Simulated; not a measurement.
# Calculations on C2H5ClSi

Part 1: Relaxation

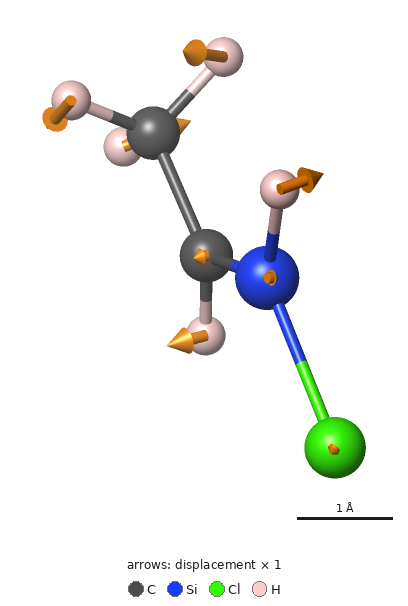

This is a relaxation of C2H5ClSi. The starting structure is drawn; orange arrows show the displacements, at their true length. The two geometries are superimposed by the best rigid fit.

A ball-and-stick model, seen from a free direction.

The run was meant to prepare an end point of a later path (torsion) calculation, from a guessed geometry; whether the relaxed structure still is that end point isn't judged here.

These are results of RKS PBE-D4/def2-SVP, not measurements. (no spin polarisation; force threshold 0.015 eV/Å; at most 40 steps)

Which element moves most?

Hydrogen: up to 0.77 Å, against 0.16 Å for carbon.

What did the optimiser do to the structure, and how much energy did it gain?

After 13 accepted moves (15 points after the start) the energy has fallen by 0.218 eV. Largest force component: 1.3 eV/Å at the start, 0.004 eV/Å at the end. The line search rejected the trial steps at points 6, 11 of the run, counted from 0. An H atom moves most after the best rigid fit: 0.77 Å. Largest moves by element: H 0.77 Å, C 0.16 Å, Si 0.14 Å, Cl 0.09 Å. Near-neighbour distances that change, for instance: Cl–Si 2.020 → 2.067 Å, H–Si 1.448 → 1.492 Å, C–Si 1.753 → 1.722 Å, C–H 1.086 → 1.113 Å. Bond angles that change, for instance: C–Si–H 130.5° → 125.7°, Cl–Si–H 107.9° → 111.6°. Among other motions, groups turn about C–C by about 60°.

Part 2: Relaxation

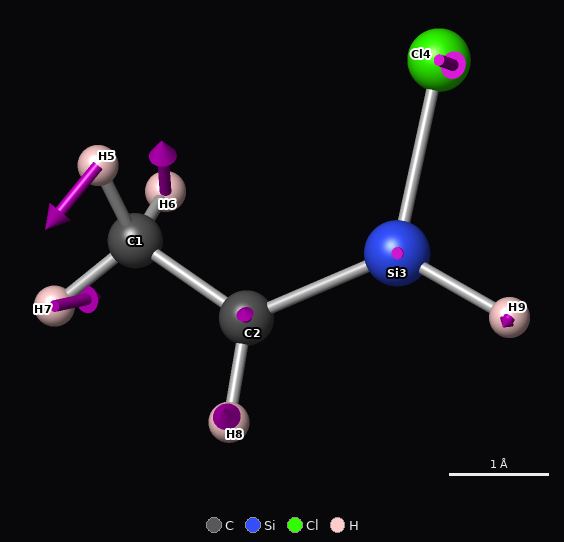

A relaxation of C2H5ClSi. The starting structure is drawn; purple arrows show the displacements, at their true length. The two geometries are superimposed by the best rigid fit.

A ball-and-stick model, seen at a tilt.

The run was meant to prepare an end point of a later path (torsion) calculation, from a guessed geometry; whether the relaxed structure still is that end point isn't judged here.

Method: RKS PBE-D4/def2-SVP. (no spin polarisation; force threshold 0.015 eV/Å; at most 40 steps)

> Atoms of which element are displaced furthest, and by how much?

Hydrogen: up to 0.85 Å, against 0.57 Å for chlorine.

> What happened in the run?

The energy falls by 20.0 kJ/mol in 12 accepted moves (15 points after the start). The largest force component goes from 1.3 to 0.0052 eV/Å. The line search rejected the trial steps at points 6, 11, 14 of the run, counted from 0. H5 moves most after the best rigid fit: 0.85 Å. By element the largest moves are H 0.85 Å, Cl 0.57 Å, C 0.16 Å, Si 0.08 Å. Some distances before and after: Si3–Cl4 2.020 → 2.069 Å, Si3–H9 1.448 → 1.490 Å, C2–Si3 1.753 → 1.721 Å, C2–H8 1.082 → 1.107 Å. Among the angles between lasting bonds that change: C2–Si3–H9 130.5° → 125.4°, Si3–C2–H8 118.7° → 113.7°, Cl4–Si3–H9 107.9° → 112.0°. Among other motions, groups turn about C1–C2 by about 60°.

Part 3: Path

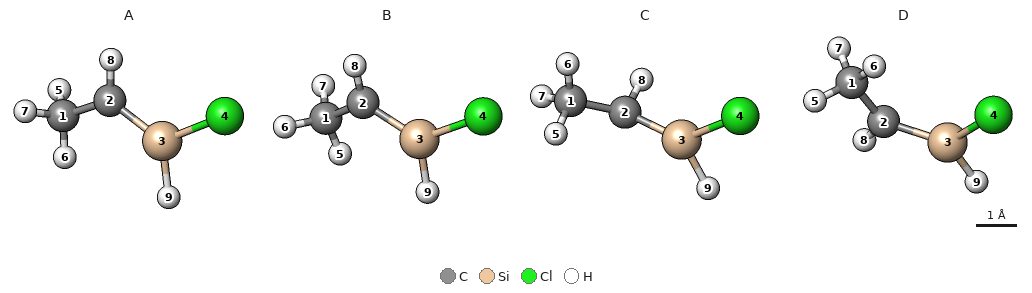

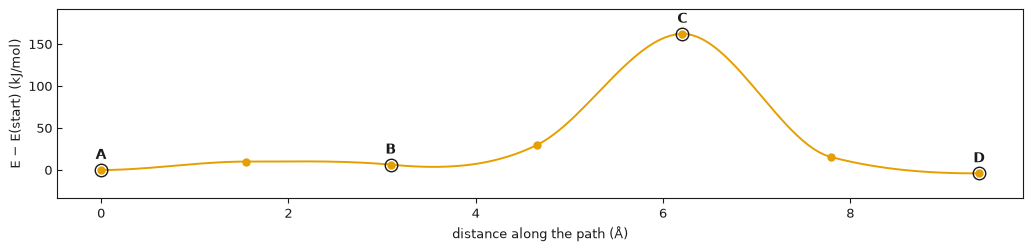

A nudged-elastic-band calculation for C₂H₅ClSi. Images are numbered from 0 (start) to 6 (end). Frames A to D are images 0, 2, 4, 6. Style: ball-and-stick. Shown from a free direction.

The calculation used an electronic-structure code, RKS PBE-D4/def2-SVP. Set-up: 5 movable images; climbing image; force threshold 0.05 eV/Å; iteration limit 59; starting path through a guess of the saddle point.

What happens along the path, and what is the barrier?

The path has more than one stage, and so few images may leave a stage unresolved. No bond forms or breaks between the ends. Among the angles between lasting bonds that change up to the highest image: Si3–C2–H8 116.8° → 101.6°, C2–Si3–Cl4 122.7° → 136.1°. The highest point, image 4, lies 162.2 kJ/mol above the start and 166.2 kJ/mol above the end; the end is at −4.0 kJ/mol relative to the start. The band converged in 21 iterations. The largest component of the band force went from 20 to 0.043 eV/Å. The climbing image converged on the top of the path. Its vibrational analysis gives one imaginary mode (880i cm⁻¹), as a transition state must have.

The run took 4.9 min on 1 thread of Arm Neoverse V2, on a shared host, peak memory 0.18 GiB.
